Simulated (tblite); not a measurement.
**Geometry relaxation, with input and output: CH8BGeN**

The run: geometry relaxation of CH8BGeN. Method and program: GFN2-xTB, R-SCC (tblite 0.8.0).

The geometry comes from this level: PBE0-D4/def2-TZVP.

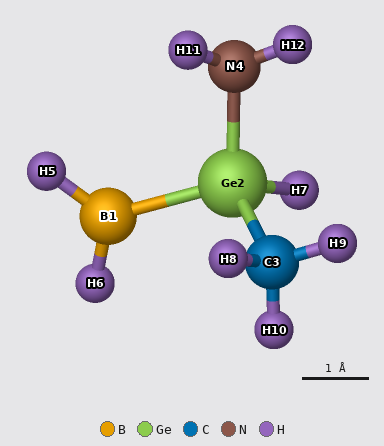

The starting structure (ball-and-stick view, seen at a tilt; atoms are numbered from 1 in the order of the input). Sticks mark near contacts. Bond lengths as drawn: B–Ge 2.06 Å, B–H 1.20 Å, C–Ge 1.97 Å, C–H 1.09 Å, Ge–H 1.55 Å, Ge–N 1.85 Å and H–N 1.01 Å.

### Input (run.py)
```python
"""GFN2-xTB geometry optimisation"""
import json
import numpy as np
from tblite.interface import Calculator
from tblite.interface import symbols_to_numbers
from scipy.optimize import minimize

symbols = list(map(str, np.loadtxt("geom.xyz", skiprows=2, usecols=0, dtype=str, ndmin=1)))
numbers = np.array(symbols_to_numbers(symbols))
positions = np.loadtxt("geom.xyz", skiprows=2, usecols=(1, 2, 3), ndmin=2) / 0.529177210903

calc = Calculator("GFN2-xTB", numbers, positions, charge=0, uhf=0)
calc.set("verbosity", 0)
calc.set("accuracy", 0.01)
last, frames, energies, grads = [None], [], [], []

def fun(x):
    calc.update(x.reshape(-1, 3))
    last[0] = calc.singlepoint(last[0])
    return float(last[0].get('energy')), last[0].get('gradient').ravel()

def show(x):
    e, g = fun(x)
    frames.append(x.reshape(-1, 3).tolist())
    energies.append(e)
    grads.append(g.reshape(-1, 3).tolist())
    print(f"{len(energies) - 1:4d} {e:16.9f} {np.abs(g).max():12.3e} {np.linalg.norm(g):12.3e}")

print("step      energy/Eh       max grad     grad norm")
show(positions.ravel())
opt = minimize(fun, positions.ravel(), jac=True, method="BFGS", callback=show, options={"gtol": 3e-05, "maxiter": 500})
print("converged:", opt.success, "-", opt.message)
fun(opt.x)
res = last[0]
final = opt.x.reshape(-1, 3)
print("final geometry (angstrom)")
for s, p in zip(symbols, final * 0.529177210903):
    print(f"{s:<2} {p[0]:12.6f} {p[1]:12.6f} {p[2]:12.6f}")
print(f"Energy: {res.get('energy') * 627.5095:.8f} kcal/mol")
eps = np.atleast_2d(res.get("orbital-energies")) * 27.211386
occ = np.atleast_2d(res.get("orbital-occupations"))
filled = occ.sum(axis=0) if eps.shape[0] == 1 else occ[0]
homo = np.nonzero(filled > 0.5)[0].max()
print(f"HOMO {eps[0, homo]:.4f} eV")
if homo + 1 < eps.shape[1]:
    print(f"LUMO {eps[0, homo + 1]:.4f} eV, gap {eps[0, homo + 1] - eps[0, homo]:.4f} eV")
mu = res.get("dipole") * 2.541746
print(f"|mu|: {np.linalg.norm(mu):.4f} D, components " + " ".join(f"{c:.4f}" for c in mu))
q = res.get("charges")
print("Charges:", " ".join(f"{s}{i + 1}={c:+.4f}" for i, (s, c) in enumerate(zip(symbols, q))))
out = {k: np.asarray(res.get(k)).tolist() for k in ("energy", "gradient", "charges", "dipole", "orbital-energies", "orbital-occupations")}
out.update(symbols=symbols, positions=(positions * 0.529177210903).tolist(), final=final.tolist(), frames=frames, step_energies=energies, grads=grads, success=bool(opt.success))
json.dump(out, open("results.json", "w"))
```

### File geom.xyz
```
12
start geometry
B     -1.181600     1.463300     0.725800
Ge    -0.028600    -0.226100     0.508500
C      1.538800     0.173900    -0.620200
N     -1.076700    -1.597700    -0.161000
H     -2.251200     1.567800     0.201300
H     -0.778000     2.395700     1.356600
H      0.503700    -0.750500     1.861600
H      1.226600     0.523900    -1.605400
H      2.136300    -0.730700    -0.746500
H      2.162300     0.941100    -0.157100
H     -1.589500    -1.351800    -0.996500
H     -0.585100    -2.464000    -0.332900
```

Machine: 1 thread of Intel Xeon @ 2.50GHz (Skylake/Cascade Lake), 189 GiB of memory available, shared host.

Launched with:
```bash
python run.py
```

### Log
```
step      energy/Eh       max grad     grad norm
   0    -12.260867785    1.599e-02    3.346e-02
   1    -12.261828066    1.157e-02    2.450e-02
   2    -12.263022443    4.660e-03    1.115e-02
   3    -12.263202933    4.332e-03    9.049e-03
   4    -12.263310776    2.830e-03    6.786e-03
   5    -12.263388666    2.022e-03    5.421e-03
   6    -12.263435423    2.056e-03    5.141e-03
   7    -12.263480958    2.408e-03    4.626e-03
   8    -12.263513409    1.671e-03    3.902e-03
   9    -12.263538931    1.448e-03    3.640e-03
  10    -12.263563245    1.527e-03    3.760e-03
  11    -12.263588265    1.322e-03    3.534e-03
  12    -12.263606353    8.872e-04    2.726e-03
  13    -12.263617044    9.277e-04    2.219e-03
  14    -12.263625742    9.858e-04    2.308e-03
  15    -12.263636625    9.299e-04    2.577e-03
  16    -12.263648191    9.141e-04    2.373e-03
  17    -12.263655867    5.974e-04    1.603e-03
  18    -12.263659264    5.122e-04    1.144e-03
  19    -12.263661348    4.265e-04    1.122e-03
  20    -12.263663980    5.533e-04    1.266e-03
  21    -12.263667264    5.226e-04    1.397e-03
  22    -12.263670808    5.389e-04    1.386e-03
  23    -12.263673936    5.068e-04    1.225e-03
  24    -12.263676261    3.904e-04    9.931e-04
  25    -12.263677776    3.864e-04    8.357e-04
  26    -12.263678969    3.825e-04    8.522e-04
  27    -12.263680552    5.837e-04    1.051e-03
  28    -12.263683070    6.888e-04    1.349e-03
  29    -12.263686922    8.053e-04    1.559e-03
  30    -12.263691148    9.410e-04    1.425e-03
  31    -12.263693961    7.245e-04    1.143e-03
  32    -12.263696262    4.431e-04    1.140e-03
  33    -12.263699036    6.548e-04    1.420e-03
  34    -12.263703349    7.392e-04    1.753e-03
  35    -12.263709092    7.741e-04    1.753e-03
  36    -12.263713135    5.653e-04    1.185e-03
  37    -12.263714946    2.651e-04    7.157e-04
  38    -12.263715724    2.243e-04    6.709e-04
  39    -12.263716635    3.382e-04    7.226e-04
  40    -12.263717714    3.704e-04    6.875e-04
  41    -12.263718479    1.932e-04    4.813e-04
  42    -12.263718805    1.382e-04    3.436e-04
  43    -12.263718997    1.302e-04    3.497e-04
  44    -12.263719302    2.412e-04    4.445e-04
  45    -12.263719797    3.089e-04    5.702e-04
  46    -12.263720558    3.006e-04    6.558e-04
  47    -12.263721358    3.333e-04    6.084e-04
  48    -12.263721877    2.572e-04    5.039e-04
  49    -12.263722351    2.410e-04    4.908e-04
  50    -12.263722840    3.242e-04    5.540e-04
  51    -12.263723465    2.967e-04    5.742e-04
  52    -12.263723981    2.265e-04    4.519e-04
  53    -12.263724266    1.552e-04    3.246e-04
  54    -12.263724437    1.327e-04    3.171e-04
  55    -12.263724660    1.609e-04    3.860e-04
  56    -12.263725005    1.924e-04    4.763e-04
  57    -12.263725474    2.387e-04    5.030e-04
  58    -12.263725860    1.874e-04    4.089e-04
  59    -12.263726107    1.135e-04    3.058e-04
  60    -12.263726259    1.030e-04    2.790e-04
  61    -12.263726406    1.192e-04    2.920e-04
  62    -12.263726578    1.497e-04    3.154e-04
  63    -12.263726774    1.588e-04    3.236e-04
  64    -12.263726960    1.142e-04    2.919e-04
  65    -12.263727094    9.317e-05    2.307e-04
  66    -12.263727175    6.392e-05    1.923e-04
  67    -12.263727241    6.947e-05    1.941e-04
  68    -12.263727321    8.121e-05    2.174e-04
  69    -12.263727415    7.547e-05    2.189e-04
  70    -12.263727490    7.300e-05    1.699e-04
  71    -12.263727530    4.997e-05    1.301e-04
  72    -12.263727560    5.782e-05    1.378e-04
  73    -12.263727606    6.345e-05    1.830e-04
  74    -12.263727682    7.887e-05    2.352e-04
  75    -12.263727796    9.801e-05    2.595e-04
  76    -12.263727906    7.043e-05    2.189e-04
  77    -12.263727972    7.493e-05    1.783e-04
  78    -12.263728036    7.641e-05    1.996e-04
  79    -12.263728130    1.079e-04    2.774e-04
  80    -12.263728288    1.645e-04    3.674e-04
  81    -12.263728548    2.037e-04    4.354e-04
  82    -12.263728917    1.915e-04    4.185e-04
  83    -12.263729129    1.220e-04    2.731e-04
  84    -12.263729223    8.029e-05    1.598e-04
  85    -12.263729267    6.519e-05    1.609e-04
  86    -12.263729322    9.002e-05    1.970e-04
  87    -12.263729411    1.101e-04    2.339e-04
  88    -12.263729548    1.154e-04    2.373e-04
  89    -12.263729666    7.159e-05    1.552e-04
  90    -12.263729700    3.051e-05    6.965e-05
  91    -12.263729709    1.993e-05    4.326e-05
converged: True - Optimization terminated successfully.
final geometry (angstrom)
B     -1.219240     1.465406     0.730665
Ge    -0.057049    -0.160098     0.509631
C      1.567165     0.155775    -0.621626
N     -1.044053    -1.564859    -0.138841
H     -2.268252     1.535307     0.226697
H     -0.844337     2.386803     1.338535
H      0.490471    -0.760603     1.790635
H      1.284959     0.538142    -1.600132
H      2.125270    -0.765426    -0.766112
H      2.226004     0.880242    -0.154243
H     -1.645330    -1.353876    -0.922909
H     -0.538608    -2.411914    -0.358100
Energy: -7695.60689766 kcal/mol
HOMO -9.9742 eV
LUMO -7.8991 eV, gap 2.0750 eV
|mu|: 1.7364 D, components 0.1163 0.8759 -1.4947
Charges: B1=+0.2353 Ge2=+0.1177 C3=-0.1554 N4=-0.3876 H5=-0.0824 H6=-0.0866 H7=-0.0453 H8=+0.0288 H9=+0.0385 H10=+0.0355 H11=+0.1497 H12=+0.1520
```

### Trajectory as extended XYZ (Å, eV, eV/Å), 9 of the 92 frames kept, from step=0 to step=91
```
12
Properties=species:S:1:pos:R:3:forces:R:3 step=0 energy=-333.63521
B    -1.1816    1.4633    0.7258   -0.1838   0.1900   0.0349
Ge   -0.0286   -0.2261    0.5085   -0.8225   0.5430   0.5457
C     1.5388    0.1739   -0.6202    0.4212  -0.1188  -0.1270
N    -1.0767   -1.5977   -0.1610    0.2950   0.1169   0.2064
H    -2.2512    1.5678    0.2013    0.6210  -0.0467   0.2976
H    -0.7780    2.3957    1.3566   -0.2333  -0.5364  -0.3747
H     0.5037   -0.7505    1.8616   -0.0931  -0.0641  -0.4057
H     1.2266    0.5239   -1.6054    0.0760  -0.0293   0.1130
H     2.1363   -0.7307   -0.7465    0.0591   0.1844  -0.0874
H     2.1623    0.9411   -0.1571   -0.1065  -0.1694  -0.1416
H    -1.5895   -1.3518   -0.9965    0.0164  -0.0258  -0.0013
H    -0.5851   -2.4640   -0.3329   -0.0496  -0.0438  -0.0600
12
Properties=species:S:1:pos:R:3:forces:R:3 step=11 energy=-333.70924
B    -1.1970    1.4614    0.7347    0.0437  -0.0351  -0.0297
Ge   -0.0639   -0.1846    0.5204   -0.0209   0.0376   0.0234
C     1.5455    0.1661   -0.6166   -0.0455  -0.0040   0.0281
N    -1.0543   -1.5777   -0.1466   -0.0168   0.0093   0.0000
H    -2.2306    1.5684    0.2101   -0.0480   0.0049  -0.0047
H    -0.7902    2.3706    1.3375   -0.0141   0.0399   0.0314
H     0.4813   -0.7793    1.8011    0.0134  -0.0434   0.0181
H     1.2334    0.5178   -1.5956    0.0151   0.0244  -0.0679
H     2.1455   -0.7273   -0.7513    0.0300  -0.0537  -0.0035
H     2.1672    0.9298   -0.1656    0.0531   0.0371   0.0102
H    -1.5881   -1.3519   -0.9744   -0.0253  -0.0336  -0.0055
H    -0.5717   -2.4486   -0.3195    0.0154   0.0165   0.0001
12
Properties=species:S:1:pos:R:3:forces:R:3 step=23 energy=-333.71157
B    -1.2000    1.4672    0.7370   -0.0025   0.0094  -0.0098
Ge   -0.0638   -0.1758    0.5183   -0.0125  -0.0261   0.0165
C     1.5504    0.1669   -0.6181    0.0188   0.0012  -0.0154
N    -1.0563   -1.5716   -0.1458    0.0146   0.0096  -0.0009
H    -2.2366    1.5668    0.2136   -0.0126  -0.0079   0.0010
H    -0.8083    2.3824    1.3437   -0.0008  -0.0021   0.0126
H     0.4805   -0.7995    1.7908   -0.0023   0.0215  -0.0187
H     1.2505    0.5189   -1.6028   -0.0003  -0.0007  -0.0053
H     2.1426   -0.7347   -0.7476   -0.0009  -0.0060   0.0036
H     2.1830    0.9266   -0.1706    0.0027  -0.0081   0.0095
H    -1.6058   -1.3670   -0.9691    0.0022   0.0006   0.0130
H    -0.5592   -2.4353   -0.3152   -0.0064   0.0086  -0.0062
12
Properties=species:S:1:pos:R:3:forces:R:3 step=34 energy=-333.71237
B    -1.2068    1.4700    0.7351   -0.0354   0.0267   0.0142
Ge   -0.0623   -0.1655    0.5082    0.0014  -0.0380   0.0193
C     1.5580    0.1616   -0.6218    0.0215   0.0086  -0.0223
N    -1.0511   -1.5674   -0.1457   -0.0045   0.0000  -0.0001
H    -2.2502    1.5581    0.2202    0.0202   0.0029   0.0093
H    -0.8276    2.3817    1.3578   -0.0088  -0.0320  -0.0239
H     0.4867   -0.7795    1.7829   -0.0080   0.0136  -0.0051
H     1.2706    0.5178   -1.6090    0.0046  -0.0008   0.0069
H     2.1398   -0.7477   -0.7462   -0.0006  -0.0046  -0.0023
H     2.1966    0.9116   -0.1666    0.0050  -0.0014  -0.0029
H    -1.6222   -1.3666   -0.9548    0.0043   0.0054   0.0079
H    -0.5545   -2.4292   -0.3260    0.0003   0.0198  -0.0010
12
Properties=species:S:1:pos:R:3:forces:R:3 step=46 energy=-333.71284
B    -1.2174    1.4669    0.7357   -0.0062   0.0148   0.0001
Ge   -0.0604   -0.1605    0.5042    0.0155  -0.0032   0.0049
C     1.5661    0.1574   -0.6252   -0.0066  -0.0008   0.0026
N    -1.0501   -1.5646   -0.1422    0.0022   0.0030  -0.0025
H    -2.2619    1.5527    0.2239    0.0103  -0.0047   0.0049
H    -0.8415    2.3758    1.3624   -0.0063  -0.0070  -0.0086
H     0.4881   -0.7630    1.7842   -0.0031   0.0007  -0.0022
H     1.2855    0.5179   -1.6122   -0.0081   0.0026  -0.0026
H     2.1383   -0.7578   -0.7496    0.0002  -0.0072   0.0002
H     2.2116    0.8996   -0.1674    0.0022   0.0011   0.0048
H    -1.6326   -1.3594   -0.9421    0.0014  -0.0022   0.0027
H    -0.5488   -2.4200   -0.3376   -0.0015   0.0029  -0.0044
12
Properties=species:S:1:pos:R:3:forces:R:3 step=57 energy=-333.71297
B    -1.2186    1.4661    0.7348   -0.0046   0.0061   0.0010
Ge   -0.0570   -0.1587    0.5073    0.0123   0.0014   0.0095
C     1.5680    0.1550   -0.6246   -0.0083  -0.0016   0.0062
N    -1.0458   -1.5612   -0.1420   -0.0055  -0.0040   0.0030
H    -2.2638    1.5433    0.2239    0.0009  -0.0016  -0.0006
H    -0.8491    2.3792    1.3585    0.0014  -0.0010  -0.0035
H     0.4867   -0.7609    1.7899    0.0015   0.0019  -0.0083
H     1.2827    0.5192   -1.6090    0.0007   0.0032  -0.0040
H     2.1346   -0.7630   -0.7543   -0.0002  -0.0051  -0.0012
H     2.2197    0.8926   -0.1683    0.0007   0.0027   0.0039
H    -1.6361   -1.3528   -0.9350   -0.0012   0.0003  -0.0029
H    -0.5444   -2.4140   -0.3471    0.0023  -0.0022  -0.0031
12
Properties=species:S:1:pos:R:3:forces:R:3 step=68 energy=-333.71302
B    -1.2194    1.4662    0.7347    0.0020  -0.0040  -0.0010
Ge   -0.0564   -0.1585    0.5098    0.0009   0.0014   0.0042
C     1.5670    0.1541   -0.6236    0.0018   0.0011  -0.0019
N    -1.0456   -1.5611   -0.1405    0.0007  -0.0015  -0.0013
H    -2.2644    1.5390    0.2230   -0.0029   0.0021  -0.0001
H    -0.8507    2.3822    1.3542    0.0013   0.0015  -0.0009
H     0.4905   -0.7612    1.7901   -0.0010   0.0004  -0.0012
H     1.2821    0.5215   -1.6071    0.0015   0.0013   0.0013
H     2.1309   -0.7655   -0.7560   -0.0015   0.0027  -0.0001
H     2.2212    0.8890   -0.1661   -0.0007  -0.0026   0.0003
H    -1.6366   -1.3498   -0.9323   -0.0035   0.0011  -0.0003
H    -0.5416   -2.4109   -0.3522    0.0014  -0.0034   0.0011
12
Properties=species:S:1:pos:R:3:forces:R:3 step=80 energy=-333.71305
B    -1.2199    1.4657    0.7335    0.0049  -0.0033  -0.0017
Ge   -0.0564   -0.1592    0.5104   -0.0053   0.0011   0.0012
C     1.5666    0.1550   -0.6226    0.0085   0.0015  -0.0063
N    -1.0443   -1.5622   -0.1404   -0.0030  -0.0029   0.0003
H    -2.2658    1.5388    0.2238   -0.0016  -0.0017   0.0001
H    -0.8484    2.3837    1.3485    0.0011   0.0025   0.0015
H     0.4917   -0.7619    1.7903   -0.0020   0.0015  -0.0012
H     1.2828    0.5268   -1.6050    0.0008  -0.0008   0.0069
H     2.1282   -0.7656   -0.7585   -0.0013   0.0060  -0.0004
H     2.2228    0.8866   -0.1624   -0.0032  -0.0053  -0.0016
H    -1.6393   -1.3507   -0.9291   -0.0008   0.0002   0.0001
H    -0.5411   -2.4120   -0.3543    0.0018   0.0011   0.0011
12
Properties=species:S:1:pos:R:3:forces:R:3 step=91 energy=-333.71309
B    -1.2192    1.4654    0.7307   -0.0002   0.0000   0.0001
Ge   -0.0570   -0.1601    0.5096   -0.0001   0.0002   0.0000
C     1.5672    0.1558   -0.6216    0.0002  -0.0001   0.0001
N    -1.0440   -1.5649   -0.1388    0.0000   0.0002  -0.0002
H    -2.2683    1.5353    0.2267   -0.0007   0.0000   0.0008
H    -0.8443    2.3868    1.3385   -0.0001   0.0003  -0.0002
H     0.4905   -0.7606    1.7906    0.0002   0.0002  -0.0001
H     1.2850    0.5381   -1.6001   -0.0002   0.0001   0.0003
H     2.1253   -0.7654   -0.7661   -0.0004  -0.0002  -0.0003
H     2.2260    0.8802   -0.1542    0.0007  -0.0005  -0.0001
H    -1.6453   -1.3539   -0.9229    0.0008   0.0000  -0.0010
H    -0.5386   -2.4119   -0.3581   -0.0001  -0.0002   0.0007
```

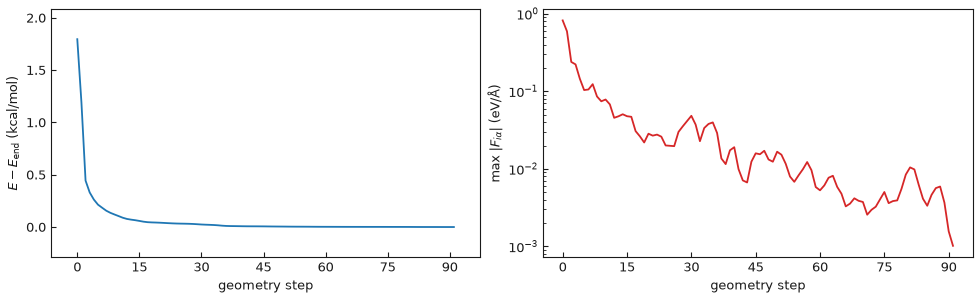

Progress of the relaxation, step by step (steps are counted from 0).

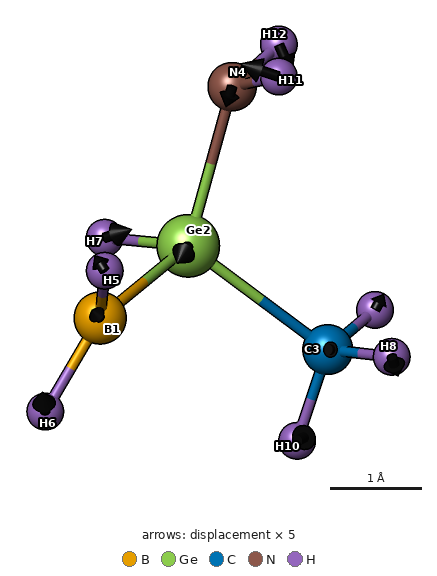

The starting structure with the displacements as black arrows, magnified 5 times (ball-and-stick view, seen at a tilt). The two geometries are laid on each other by the best rigid fit. The atom that moves furthest after the best rigid fit is H11 (0.092 Å). By element the largest moves are H 0.092 Å, Ge 0.072 Å, N 0.051 Å, B 0.038 Å, C 0.034 Å. Among the contacts that change: B1–Ge2 2.057 → 2.010 Å, Ge2–C3 1.972 → 2.004 Å, B1–H5 1.196 → 1.166 Å, Ge2–H7 1.546 → 1.517 Å. Among the angles that change: N4–Ge2–H7 105.1° → 100.9°, B1–Ge2–C3 109.8° → 113.8°, B1–Ge2–H7 112.3° → 115.8°. Over 91 geometry steps the energy falls by 1.80 kcal/mol. The largest force component goes from 0.82 to 0.001 eV/Å. (Atoms are counted from 1 in the order of the input.)

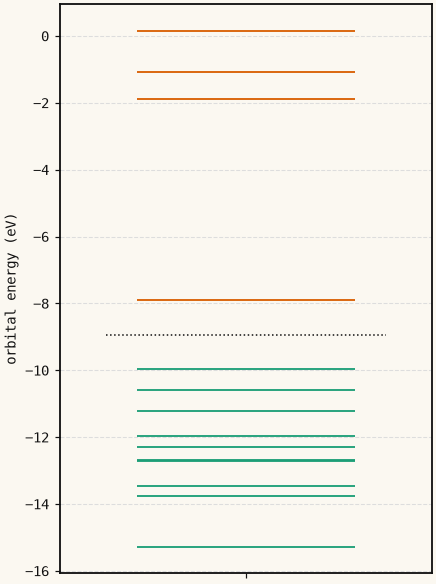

Orbital energies near the frontier; the dotted line parts filled from empty levels, and levels within 0.02 eV of each other stand side by side. Highest filled −9.97 eV, lowest empty −7.90 eV, 2.07 eV apart.

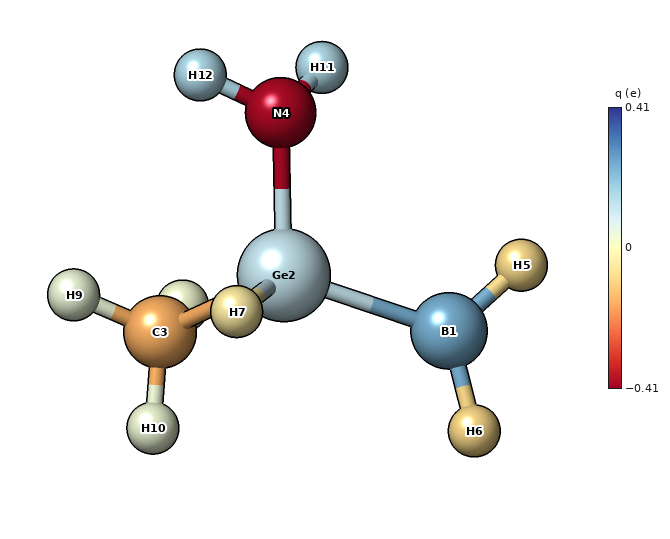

Mulliken charges, as the colour of each atom (ball-and-stick view, seen at a tilt; atoms are numbered from 1 in the order of the input). By element: B +0.24, Ge +0.12, C −0.16, N −0.39 and H −0.09 to +0.15 e.

### Summary

| quantity | value |
| --- | --- |
| outcome | converged |
| total energy | −12.263730 hartree |
| basis functions | 29 |
| largest force | 0.001 eV/Å |
| HOMO | −9.97 eV |
| LUMO | −7.90 eV |
| dipole moment | 1.74 D |
| wall time | 2.7 s |
| peak memory | 0.081 GiB |
